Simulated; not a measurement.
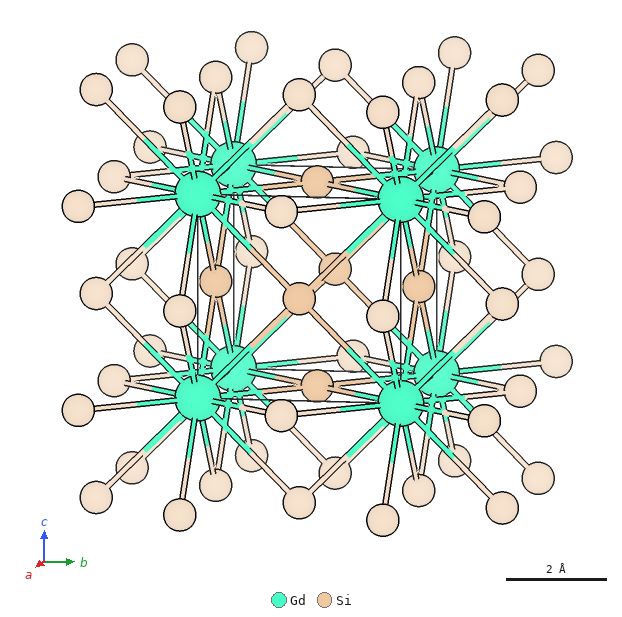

Structure drawing (ball-and-stick), viewed slightly off an axis. The frame is the conventional unit cell; atoms at its boundary are shown with their periodic copies. The first bonded neighbours in the surrounding cells are also shown, in fainter colours.

GdSi₃, Cu₃Au (L1₂) type, space group Pm-3m (No. 221), a = 4.140 Å, b = 4.140 Å, c = 4.140 Å, α = 90.00°, β = 90.00°, γ = 90.00°. The structure was taken from a structure type filled with these elements by a generator (whether the compound takes this form wasn't checked). Earlier steps of the study may have refined or changed the cell and positions. It was run through an electronic-structure code as a DFT input.

This one geometry was computed with an electronic-structure code (DFT, plane waves, PAW) at five levels of theory: r2SCAN, PBEsol, PBE, PBE with spin-orbit coupling and LDA.

**Which level gives the highest pressure at this volume, and what does that say about its equilibrium volume?**

Highest: r2SCAN (0.1 GPa), PBE (0.0 GPa) and PBE with spin-orbit coupling (-0.1 GPa), which points to the largest equilibrium volume. Lowest, with the smallest volume: LDA (-5.2 GPa). Levels within 0.5 GPa of each other can't be told apart.

**How does the band gap change with the level of theory?**

All levels give a metal.

**Collect the results in a table.**

| level | cutoff (eV) | k-mesh of the run's cell | gap (eV) | pressure (GPa) | absolute moment (μB/atom) |
| --- | --- | --- | --- | --- | --- |
| r2SCAN | 500 | 8×8×4 | metal | 0.1 | 1.84 |
| PBEsol | 420 | 8×8×4 | metal | -3.5 | 1.77 |
| PBE | 420 | 8×8×4 | metal | 0.0 | 1.78 |
| PBE with spin-orbit coupling | 420 | 8×8×4 | metal | -0.1 | 1.76 |
| LDA | 420 | 8×8×4 | metal | -5.2 | 1.76 |

Gaps are taken on the k-mesh, the band path or extra points of each run.

Run times: 5 timed runs behind this (inputs of 8 atoms) needed 30 s to 6.4 min of wall time each (median 56 s), on 2 threads of Arm Neoverse V1. Among them: LDA single point, 30 s; PBEsol single point, 32 s; r2SCAN single point, 56 s; PBE single point with spin-orbit coupling, 6.4 min. Launch command: `dft run input.yaml --threads 2 --pin off --max-ram 2662MiB --backend cpu --events-out ev --progress --plain --runs-dir out`. This isn't a like-for-like benchmark. The hosts were shared, and the program was a development build.
